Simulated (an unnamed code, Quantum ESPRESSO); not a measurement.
# Band offsets of the GaAs/ZnSe(110) superlattice, 5 + 5 layers, a = 5.63 Å, part 2 of 7

How do the band edges meet in the GaAs/ZnSe(110) superlattice, 5 + 5 layers, a = 5.63 Å?

Quantum ESPRESSO 7.5; plane-wave DFT, LDA, GBRV ultrasoft pseudopotentials; cross-check by the unnamed code with PAW datasets.

So far. Step 3 (SCF with pw.x of bulk GaAs): The run needed 9 iterations to bring the estimated error under 1e-07 Ry.

## 4. Band structure of bulk GaAs

The density is frozen and the levels are solved along a path.

a.bands.in

```
&control
  prefix = 'a.bands'
  outdir = './out'
  pseudo_dir = './pseudo'
  calculation = 'bands'
/
&system
  ibrav = 0
  nat = 4
  ntyp = 2
  ecutwfc = 40
  ecutrho = 200
  occupations = 'smearing'
  smearing = 'fd'
  degauss = 0.002
  nbnd = 32
/
&electrons
  conv_thr = 1e-07
  mixing_beta = 0.5
  electron_maxstep = 120
/
ATOMIC_SPECIES
  Ga  69.7230  ga_lda_v1.4.uspp.F.UPF
  As  74.9216  as_lda_v1.uspp.F.UPF
CELL_PARAMETERS angstrom
  5.63000000000000 0.00000000000000 0.00000000000000
  0.00000000000000 3.98101117808026 0.00000000000000
  0.00000000000000 0.00000000000000 3.98101117808026
ATOMIC_POSITIONS crystal
  Ga  0.000000000000 0.000000000000 0.000000000000
  As  0.250000000000 0.500000000000 0.000000000000
  Ga  0.500000000000 0.500000000000 0.500000000000
  As  0.750000000000 0.000000000000 0.500000000000
K_POINTS crystal_b
6
  0.0000000000 0.0000000000 0.0000000000 20
  1.0000000000 0.0000000000 0.0000000000 1
  0.0000000000 0.0000000000 0.0000000000 20
  0.5000000000 0.0000000000 0.5000000000 1
  0.0000000000 0.0000000000 0.0000000000 20
  0.0000000000 0.5000000000 0.5000000000 1
```

Launch:

```bash
$ cp -r out/a.save out/a.bands.save
$ cp out/a.xml out/a.bands.xml
$ OMP_NUM_THREADS=1 mpirun -n 4 pw.x -nk 4 -in a.bands.in > a.bands.out
```

The program printed:

```text
[banner, memory and clock lines left out]
Program PWSCF v.7.5 starts

          URL

     Atomic positions and unit cell read from directory:
     ./out/a.bands.save/

     Found identity + (  0.5000 -0.5000 -0.5000) symmetry
     This is a supercell, fractional translations are disabled
     Message from routine setup:
     using ibrav=0 with symmetry is DISCOURAGED, use correct ibrav instead

     G-vector sticks info

     bravais-lattice index     =            0
     lattice parameter (alat)  =      10.6392  a.u.
     unit-cell volume          =     602.1321 (a.u.)^3
     number of atoms/cell      =            4
     number of atomic types    =            2
     number of electrons       =        48.00
     number of Kohn-Sham states=           32
     kinetic-energy cutoff     =      40.0000  Ry
     charge density cutoff     =     200.0000  Ry
     Exchange-correlation= SLA  PZ   NOGX NOGC
                           (   1   1   0   0   0   0   0)

     celldm(1)=  10.639158  celldm(2)=   0.000000  celldm(3)=   0.000000
     celldm(4)=   0.000000  celldm(5)=   0.000000  celldm(6)=   0.000000

     crystal axes: (cart. coord. in units of alat)
               a(1) = (   1.000000   0.000000   0.000000 )
               a(2) = (   0.000000   0.707107   0.000000 )
               a(3) = (   0.000000   0.000000   0.707107 )

     reciprocal axes: (cart. coord. in units 2 pi/alat)
               b(1) = (  1.000000  0.000000  0.000000 )
               b(2) = (  0.000000  1.414214  0.000000 )
               b(3) = (  0.000000  0.000000  1.414214 )

     PseudoPot. # 1 for Ga read from file:
     ./pseudo/ga_lda_v1.4.uspp.F.UPF
     Pseudo is Ultrasoft + core correction, Zval = 19.0
     Generated by new atomic code, or converted to UPF format
     Using radial grid of  871 points,  6 beta functions with:
                l(1) =   0
                l(2) =   0
                l(3) =   1
                l(4) =   1
                l(5) =   2
                l(6) =   2
     Q(r) pseudized with  8 coefficients,  rinner =    1.250   1.250   1.250
                                                       1.250   1.250

     PseudoPot. # 2 for As read from file:
     ./pseudo/as_lda_v1.uspp.F.UPF
     Pseudo is Ultrasoft + core correction, Zval =  5.0
     Generated by new atomic code, or converted to UPF format
     Using radial grid of  875 points,  6 beta functions with:
                l(1) =   0
                l(2) =   0
                l(3) =   1
                l(4) =   1
                l(5) =   2
                l(6) =   2
     Q(r) pseudized with  8 coefficients,  rinner =    1.300   1.300   1.300
                                                       1.300   1.300

     atomic species   valence    mass     pseudopotential
     Ga               19.00    69.72300     Ga( 1.00)
     As                5.00    74.92160     As( 1.00)

      8 Sym. Ops. (no inversion) found

   Cartesian axes

     site n.     atom                  positions (alat units)
         1        Ga     tau(   1) = (   0.0000000   0.0000000   0.0000000  )
         2        As     tau(   2) = (   0.2500000   0.3535534   0.0000000  )
         3        Ga     tau(   3) = (   0.5000000   0.3535534   0.3535534  )
         4        As     tau(   4) = (   0.7500000   0.0000000   0.3535534  )

     number of k points=    63  Fermi-Dirac smearing, width (Ry)=  0.0020
                       cart. coord. in units 2pi/alat
        k(    1) = (   0.0000000   0.0000000   0.0000000), wk =   0.0317460
        k(    2) = (   0.0500000   0.0000000   0.0000000), wk =   0.0317460
        k(    3) = (   0.1000000   0.0000000   0.0000000), wk =   0.0317460
        k(    4) = (   0.1500000   0.0000000   0.0000000), wk =   0.0317460
        k(    5) = (   0.2000000   0.0000000   0.0000000), wk =   0.0317460
        k(    6) = (   0.2500000   0.0000000   0.0000000), wk =   0.0317460
        k(    7) = (   0.3000000   0.0000000   0.0000000), wk =   0.0317460
        k(    8) = (   0.3500000   0.0000000   0.0000000), wk =   0.0317460
        k(    9) = (   0.4000000   0.0000000   0.0000000), wk =   0.0317460
        k(   10) = (   0.4500000   0.0000000   0.0000000), wk =   0.0317460
        k(   11) = (   0.5000000   0.0000000   0.0000000), wk =   0.0317460
        k(   12) = (   0.5500000   0.0000000   0.0000000), wk =   0.0317460
        k(   13) = (   0.6000000   0.0000000   0.0000000), wk =   0.0317460
        k(   14) = (   0.6500000   0.0000000   0.0000000), wk =   0.0317460
        k(   15) = (   0.7000000   0.0000000   0.0000000), wk =   0.0317460
        k(   16) = (   0.7500000   0.0000000   0.0000000), wk =   0.0317460
        k(   17) = (   0.8000000   0.0000000   0.0000000), wk =   0.0317460
        k(   18) = (   0.8500000   0.0000000   0.0000000), wk =   0.0317460
        k(   19) = (   0.9000000   0.0000000   0.0000000), wk =   0.0317460
        k(   20) = (   0.9500000   0.0000000   0.0000000), wk =   0.0317460
        k(   21) = (   1.0000000   0.0000000   0.0000000), wk =   0.0317460
        k(   22) = (   0.0000000   0.0000000   0.0000000), wk =   0.0317460
        k(   23) = (   0.0250000   0.0000000   0.0353553), wk =   0.0317460
        k(   24) = (   0.0500000   0.0000000   0.0707107), wk =   0.0317460
        k(   25) = (   0.0750000   0.0000000   0.1060660), wk =   0.0317460
        k(   26) = (   0.1000000   0.0000000   0.1414214), wk =   0.0317460
        k(   27) = (   0.1250000   0.0000000   0.1767767), wk =   0.0317460
        k(   28) = (   0.1500000   0.0000000   0.2121320), wk =   0.0317460
        k(   29) = (   0.1750000   0.0000000   0.2474874), wk =   0.0317460
        k(   30) = (   0.2000000   0.0000000   0.2828427), wk =   0.0317460
        k(   31) = (   0.2250000   0.0000000   0.3181981), wk =   0.0317460
        k(   32) = (   0.2500000   0.0000000   0.3535534), wk =   0.0317460
        k(   33) = (   0.2750000   0.0000000   0.3889087), wk =   0.0317460
        k(   34) = (   0.3000000   0.0000000   0.4242641), wk =   0.0317460
        k(   35) = (   0.3250000   0.0000000   0.4596194), wk =   0.0317460
        k(   36) = (   0.3500000   0.0000000   0.4949747), wk =   0.0317460
        k(   37) = (   0.3750000   0.0000000   0.5303301), wk =   0.0317460
        k(   38) = (   0.4000000   0.0000000   0.5656854), wk =   0.0317460
        k(   39) = (   0.4250000   0.0000000   0.6010408), wk =   0.0317460
        k(   40) = (   0.4500000   0.0000000   0.6363961), wk =   0.0317460
        k(   41) = (   0.4750000   0.0000000   0.6717514), wk =   0.0317460
        k(   42) = (   0.5000000   0.0000000   0.7071068), wk =   0.0317460
        k(   43) = (   0.0000000   0.0000000   0.0000000), wk =   0.0317460
[...]
8.0167   8.0905  11.7009  11.7316  11.7318  11.7579  14.7462  14.7808

          k = 0.5000 0.0000 0.7071 (  2520 PWs)   bands (ev):

   -86.8312 -86.8311 -86.8310 -86.8306 -86.8305 -86.8302  -7.8102  -7.8100
    -7.7050  -7.7049  -7.7047  -7.7047  -7.6379  -7.6377  -7.6375  -7.6373
    -3.9418  -3.9417   0.3631   0.3632   5.9698   5.9698   5.9701   5.9701
     8.0115   8.0115  11.7286  11.7287  11.7288  11.7288  14.7431  14.7431

          k = 0.0000 0.0000 0.0000 (  2541 PWs)   bands (ev):

   -86.8314 -86.8312 -86.8312 -86.8307 -86.8304 -86.8304  -7.8428  -7.7252
    -7.7252  -7.7250  -7.6734  -7.6734  -7.6695  -7.6420  -7.6417  -7.6279
    -5.7473  -3.1859   0.1854   4.4023   4.4023   7.1341   7.1347   7.1347
     7.5169   8.4527   8.6724  10.8209  10.8209  10.8209  14.5524  17.3093

          k = 0.0000 0.0354 0.0354 (  2549 PWs)   bands (ev):

   -86.8313 -86.8312 -86.8312 -86.8308 -86.8306 -86.8305  -7.8425  -7.7263
    -7.7249  -7.7248  -7.6738  -7.6738  -7.6688  -7.6420  -7.6417  -7.6280
    -5.7372  -3.1844   0.1895   4.3757   4.3804   6.8328   7.0992   7.0997
     7.8173   8.5040   8.7249  10.7807  10.8680  10.8681  14.6157  17.1494

          k = 0.0000 0.0707 0.0707 (  2561 PWs)   bands (ev):

   -86.8313 -86.8312 -86.8312 -86.8309 -86.8307 -86.8307  -7.8416  -7.7293
    -7.7241  -7.7239  -7.6751  -7.6747  -7.6674  -7.6423  -7.6416  -7.6285
    -5.7070  -3.1801   0.2015   4.3005   4.3187   6.3982   6.9999   7.0004
     8.2461   8.6540   8.8777  10.6685  11.0040  11.0040  14.7965  16.6840

          k = 0.0000 0.1061 0.1061 (  2575 PWs)   bands (ev):

   -86.8314 -86.8313 -86.8312 -86.8309 -86.8308 -86.8307  -7.8402  -7.7341
    -7.7226  -7.7224  -7.6771  -7.6755  -7.6656  -7.6429  -7.6412  -7.6292
    -5.6569  -3.1734   0.2207   4.1892   4.2281   5.9543   6.8496   6.8502
     8.6747   8.8919   9.1187  10.5050  11.2151  11.2152  15.0706  16.1699

          k = 0.0000 0.1414 0.1414 (  2593 PWs)   bands (ev):

   -86.8315 -86.8314 -86.8313 -86.8310 -86.8309 -86.8308  -7.8385  -7.7405
    -7.7206  -7.7204  -7.6798  -7.6763  -7.6636  -7.6438  -7.6406  -7.6303
    -5.5874  -3.1649   0.2455   4.0571   4.1217   5.5111   6.6642   6.6647
     9.0817   9.2043   9.4327  10.3157  11.4855  11.4856  15.3620  15.7285

          k = 0.0000 0.1768 0.1768 (  2589 PWs)   bands (ev):

   -86.8315 -86.8314 -86.8313 -86.8310 -86.8309 -86.8308  -7.8364  -7.7481
    -7.7180  -7.7179  -7.6827  -7.6769  -7.6615  -7.6450  -7.6399  -7.6315
    -5.4989  -3.1555   0.2740   3.9191   4.0122   5.0712   6.4576   6.4582
     9.4349   9.5784   9.8048  10.1358  11.8006  11.8008  15.1323  15.2555

          k = 0.0000 0.2121 0.2121 (  2587 PWs)   bands (ev):

   -86.8315 -86.8315 -86.8313 -86.8309 -86.8308 -86.8308  -7.8343  -7.7565
    -7.7151  -7.7149  -7.6857  -7.6774  -7.6593  -7.6464  -7.6391  -7.6329
    -5.3923  -3.1460   0.3036   3.7882   3.9100   4.6359   6.2409   6.2414
     9.6197  10.0031  10.0726  10.2211  12.1492  12.1494  14.6299  14.7601

          k = 0.0000 0.2475 0.2475 (  2581 PWs)   bands (ev):

   -86.8315 -86.8314 -86.8313 -86.8309 -86.8308 -86.8308  -7.8323  -7.7655
    -7.7117  -7.7115  -7.6885  -7.6778  -7.6573  -7.6481  -7.6382  -7.6344
    -5.2682  -3.1374   0.3314   3.6750   3.8230   4.2059   6.0222   6.0227
     9.5283  10.2165  10.4683  10.6670  12.5228  12.5229  14.0040  14.3166

          k = 0.0000 0.2828 0.2828 (  2581 PWs)   bands (ev):

   -86.8315 -86.8315 -86.8313 -86.8309 -86.8308 -86.8307  -7.8306  -7.7747
    -7.7080  -7.7078  -7.6907  -7.6781  -7.6554  -7.6500  -7.6372  -7.6358
    -5.1275  -3.1305   0.3542   3.5878   3.7571   3.7820   5.8072   5.8077
     9.3528  10.3521  10.9626  11.1208  12.9150  12.9151  13.3932  13.7731

          k = 0.0000 0.3182 0.3182 (  2569 PWs)   bands (ev):

   -86.8314 -86.8313 -86.8312 -86.8308 -86.8308 -86.8306  -7.8296  -7.7840
    -7.7041  -7.7039  -7.6922  -7.6782  -7.6541  -7.6520  -7.6368  -7.6361
    -4.9714  -3.1260   0.3692   3.3650   3.5328   3.7161   5.6003   5.6008
     9.1729  10.3862  11.4595  11.5300  12.8259  13.3095  13.3212  13.3214

          k = 0.0000 0.3536 0.3536 (  2555 PWs)   bands (ev):

   -86.8314 -86.8313 -86.8312 -86.8308 -86.8305 -86.8305  -7.8292  -7.7930
    -7.7000  -7.6998  -7.6927  -7.6783  -7.6542  -7.6536  -7.6372  -7.6350
    -4.8012  -3.1245   0.3745   2.9561   3.5140   3.7022   5.4047   5.4052
     9.0046  10.3136  11.7284  11.7752  12.4867  13.0929  13.7379  13.7380

          k = 0.0000 0.3889 0.3889 (  2553 PWs)   bands (ev):

   -86.8314 -86.8311 -86.8311 -86.8309 -86.8306 -86.8305  -7.8296  -7.8016
    -7.6959  -7.6957  -7.6922  -7.6782  -7.6564  -7.6540  -7.6369  -7.6339
    -4.6186  -3.1261   0.3693   2.5568   3.5327   3.7161   5.2227   5.2232
     8.8535  10.1608  11.4597  11.5300  12.8258  13.3096  14.1621  14.1623

          k = 0.0000 0.4243 0.4243 (  2557 PWs)   bands (ev):

   -86.8314 -86.8311 -86.8311 -86.8309 -86.8306 -86.8305  -7.8307  -7.8097
    -7.6919  -7.6918  -7.6906  -7.6781  -7.6586  -7.6553  -7.6359  -7.6329
    -4.4256  -3.1305   0.3543   2.1692   3.5876   3.7571   5.0562   5.0567
     8.7225   9.9612  10.9627  11.1208  13.3930  13.7732  14.5914  14.5915

          k = 0.0000 0.4596 0.4596 (  2561 PWs)   bands (ev):

   -86.8315 -86.8311 -86.8311 -86.8310 -86.8306 -86.8306  -7.8324  -7.8171
    -7.6885  -7.6881  -7.6878  -7.6778  -7.6608  -7.6571  -7.6346  -7.6319
    -4.2253  -3.1374   0.3315   1.7963   3.6748   3.8230   4.9066   4.9070
     8.6132   9.7420  10.4685  10.6669  14.0038  14.3167  15.0229  15.0230

          k = 0.0000 0.4950 0.4950 (  2563 PWs)   bands (ev):

   -86.8315 -86.8311 -86.8311 -86.8310 -86.8306 -86.8306  -7.8344  -7.8237
    -7.6856  -7.6845  -7.6843  -7.6774  -7.6628  -7.6592  -7.6331  -7.6309
    -4.0214  -3.1460   0.3037   1.4421   3.7880   3.9100   4.7750   4.7754
     8.5269   9.5218  10.0033  10.2211  14.6297  14.8854  15.4533  15.4535

          k = 0.0000 0.5303 0.5303 (  2572 PWs)   bands (ev):

   -86.8315 -86.8312 -86.8312 -86.8311 -86.8307 -86.8306  -7.8366  -7.8295
    -7.6826  -7.6813  -7.6811  -7.6769  -7.6646  -7.6613  -7.6318  -7.6301
    -3.8192  -3.1555   0.2742   1.1121   3.9189   4.0122   4.6623   4.6628
     8.4642   9.3123   9.5786   9.8048  15.2554  15.4541  15.8776  15.8777

          k = 0.0000 0.5657 0.5657 (  2584 PWs)   bands (ev):

   -86.8316 -86.8313 -86.8312 -86.8311 -86.8308 -86.8307  -7.8386  -7.8342
    -7.6797  -7.6786  -7.6784  -7.6763  -7.6662  -7.6635  -7.6305  -7.6294
    -3.6263  -3.1650   0.2457   0.8141   4.0568   4.1217   4.5692   4.5697
     8.4254   9.1213   9.2044   9.4327  15.8620  16.0014  16.2872  16.2874

          k = 0.0000 0.6010 0.6010 (  2566 PWs)   bands (ev):

   -86.8315 -86.8311 -86.8311 -86.8310 -86.8307 -86.8306  -7.8404  -7.8380
    -7.6770  -7.6763  -7.6761  -7.6755  -7.6675  -7.6655  -7.6295  -7.6288
    -3.4529  -3.1735   0.2209   0.5586   4.1888   4.2281   4.4963   4.4968
     8.4103   8.8920   8.9539   9.1187  16.4207  16.5014  16.6678  16.6680

          k = 0.0000 0.6364 0.6364 (  2560 PWs)   bands (ev):

   -86.8315 -86.8311 -86.8310 -86.8310 -86.8306 -86.8305  -7.8418  -7.8407
    -7.6750  -7.6747  -7.6746  -7.6744  -7.6684  -7.6672  -7.6287  -7.6284
    -3.3120  -3.1802   0.2017   0.3589   4.3001   4.3188   4.4440   4.4444
     8.4169   8.6542   8.8151   8.8778  16.8860  16.9184  16.9937  16.9939

          k = 0.0000 0.6718 0.6718 (  2576 PWs)   bands (ev):

   -86.8316 -86.8312 -86.8312 -86.8311 -86.8307 -86.8306  -7.8427  -7.8424
    -7.6738  -7.6738  -7.6737  -7.6734  -7.6690  -7.6686  -7.6283  -7.6281
    -3.2187  -3.1844   0.1897   0.2302   4.3752   4.3804   4.4124   4.4129
     8.4383   8.5042   8.7138   8.7250  17.1988  17.2048  17.2240  17.2241

          k = 0.0000 0.7071 0.7071 (  2596 PWs)   bands (ev):

   -86.8316 -86.8313 -86.8313 -86.8312 -86.8308 -86.8308  -7.8430  -7.8430
    -7.6735  -7.6734  -7.6734  -7.6730  -7.6693  -7.6691  -7.6282  -7.6280
    -3.1859  -3.1859   0.1855   0.1856   4.4019   4.4019   4.4023   4.4023
     8.4528   8.4528   8.6725   8.6725  17.3090  17.3090  17.3092  17.3092

     XML data file, pseudopotentials, collected wavefunctions

```

Numbers from this step:

- valence top, on the run's zero: 7.135 eV
- conduction bottom, on the run's zero: 7.517 eV
- gap by band count: 0.3822 eV

Band numbers count within the set of bands kept for display; the cell holds two formula units, so the X point along 001 folds onto the zone centre. Electronic bands along the path, in eV, zero at the Fermi level, which the smearing puts inside the gap; v1 is the highest filled band, c1 the lowest empty one:

| point | v4 | v3 | v2 | v1 | c1 | c2 | c3 | c4 |
| --- | --- | --- | --- | --- | --- | --- | --- | --- |
| L | -1.37 | -1.37 | -1.37 | -1.37 | 0.67 | 0.67 | 4.39 | 4.39 |
| Γ | -2.94 | -0.21 | -0.21 | -0.21 | 0.17 | 1.11 | 1.33 | 3.48 |
| X | -2.94 | -2.94 | -2.94 | -2.94 | 1.11 | 1.11 | 1.33 | 1.33 |

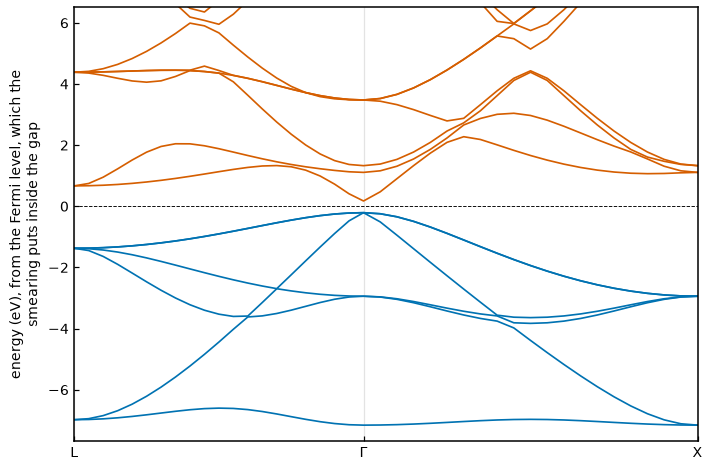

Electronic bands along the path; lines of filled and empty bands in two colours.

## 5. Electrostatic potential of bulk GaAs

plot_num = 11 writes the bare and Hartree potential, whose mean serves as the common reference.

a.pot.in

```
&inputpp
  prefix = 'a'
  outdir = './out'
  filplot = 'a.pot.dat'
  plot_num = 11
/
```

Launch:

```bash
$ OMP_NUM_THREADS=1 mpirun -n 4 pp.x -in a.pot.in > a.pot.out
```

The program printed:

```text
[banner, memory and clock lines left out]
Program POST-PROC v.7.5 starts

          URL

     ./out/a.save/

     IMPORTANT: XC functional enforced from input :
     Exchange-correlation= PZ
                           (   1   1   0   0   0   0   0)
     Any further DFT definition will be discarded
     Please, verify this is what you really want

     Calling punch_plot, plot_num =  11
     Writing data to file  a.pot.dat
     Message from routine chdens:
     namelist plot not found or invalid, exiting
```

Electrostatic potential energy of an electron; zero at the Fermi level, which the smearing puts inside the gap. Table of potential energy, planar mean by z:

| z (Å) | potential energy, planar mean (eV) |
| --- | --- |
| 0.00 | 9.02 |
| 0.22 | 6.46 |
| 0.44 | 0.959 |
| 0.66 | -1.50 |
| 0.88 | -0.149 |
| 1.11 | -0.149 |
| 1.33 | -1.50 |
| 1.55 | 0.959 |
| 1.77 | 6.46 |
| 2.10 | 8.35 |
| 2.32 | 3.75 |
| 2.54 | -0.996 |
| 2.76 | -0.838 |
| 2.99 | 0.0464 |
| 3.21 | -0.838 |
| 3.43 | -0.996 |
| 3.65 | 3.75 |
| 3.87 | 8.35 |

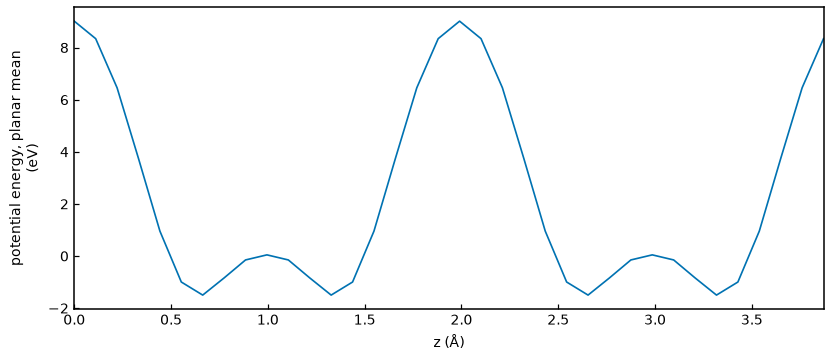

Potential energy, planar mean, plotted against z.

## 6. Planar and running averages of bulk GaAs

A running mean over one period damps the atomic wiggles and leaves the mean of this pseudopotential's potential.

a.avg.in

```
1
a.pot.dat
1.0
40
3
7.5230208256
```

Launch:

```bash
$ OMP_NUM_THREADS=1 average.x < a.avg.in > a.avg.out
```

The program printed:

```text
[banner, memory and clock lines left out]
Program AVERAGE v.7.5 starts

          URL

     Reading header from file  a.pot.dat
     Reading data from file  a.pot.dat
     Output written to file avg.dat

[...]
```

Numbers from this step:

- average.x's running mean over the crystal, on the run's own zero: 9.627 eV
- mean potential by an exact Fourier window over the crystal, on the run's own zero: 9.627 eV

Electrostatic potential energy of an electron; zero at the Fermi level, which the smearing puts inside the gap; window 3.9810 Å. The potential energy, running mean stays at 2.28 eV for z from 0 to 3.88 Å.

[end of part 2 of 7]

[Logs are printed without paths, hosts, clocks, repeated set-up lines and the standing remarks that a program may print on its own settings, such as how far it seeks lower states.]

[Hosts, paths, dates, database ids (printed as entryN), source tags and the programs' standing remarks are cut or masked in the printed files.]

[Maps of the electrostatic potential energy from the unnamed code leave out the sawtooth potential of an applied field or a dipole correction, so their vacuum need not be flat; planar profiles and work functions include it.]
